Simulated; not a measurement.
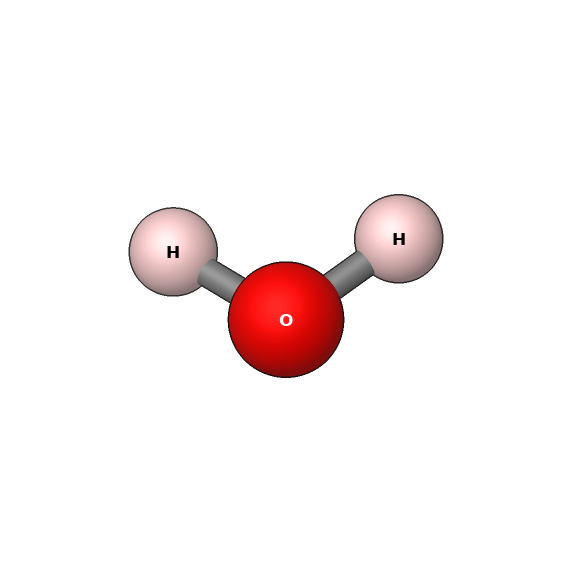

Ball-and-stick drawing of a structure. Every bond is drawn as one stick, whatever its order.

Description:

Formula H2O. The point group is C2v. Coordination: 1 O bent.

The parts below concern this one geometry. Atoms keep their numbers from picture to picture. Computed geometry: PBE0-D4/def2-TZVP optimisation.

**Vibrations**

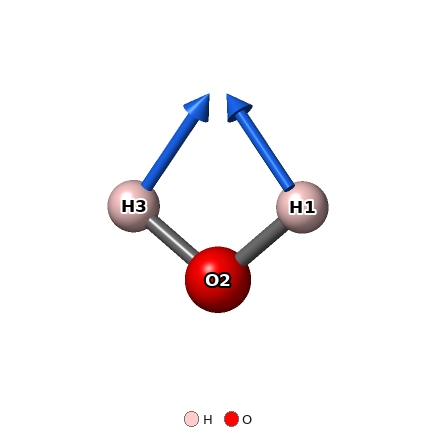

The arrows show one normal mode. Harmonic vibrations computed with RKS PBE0-D4/def2-TZVP at a stationary point of the same level.

**Describe the motion.**

Mostly H–O–H bending.

**Estimate its harmonic wavenumber.**

1623 cm⁻¹; it is mode 1 of 3 counted from the lowest.

**Dipole moment**

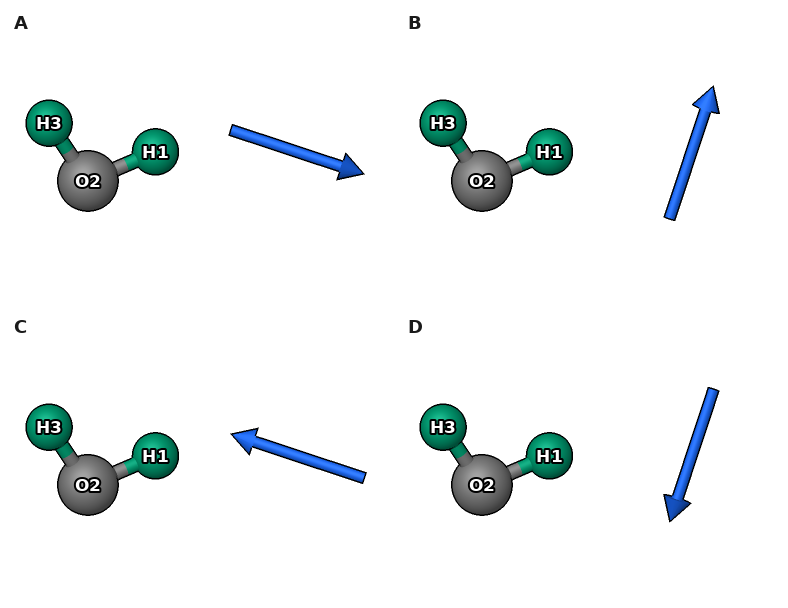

The same molecule four times, each with an arrow. Properties computed with RKS PBE0-D4/def2-TZVP.

**Which arrow points along the dipole moment, from the negative to the positive end?**

B. The dipole moment is 2.07 D; it points from the side of O2 to the side of H1, H3 (the outermost atoms at the two ends).

**Charges**

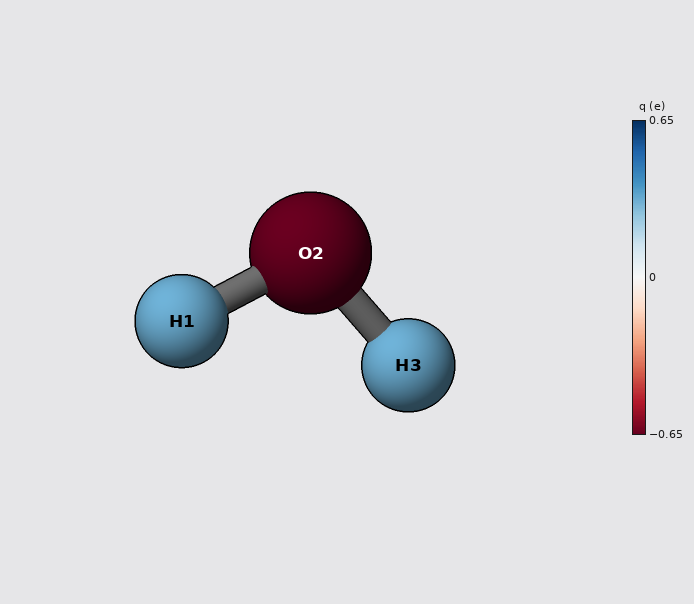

Atoms are coloured by their Mulliken charges. Method: RKS PBE0-D4/def2-TZVP.

List the Mulliken charges.

```
atom  value (e)
  H1       0.32
  O2      −0.65
  H3       0.32
```

Mulliken values depend strongly on the basis set and can even reverse the polarity of a bond.

Wall times with 3 atoms in the input: PBE0-D4/def2-TZVP vibrational analysis, 0.61 s; PBE0-D4/def2-TZVP relaxation, 0.76 s. They ran on 4 threads of AMD EPYC 7R13. Launch command: `dft run in.yaml --threads 4 --pin off --events-out ev --progress --plain --max-ram 46080MiB --backend cpu`. Each time covers all that its run computed. The hosts were shared with other jobs. The program was a development build.
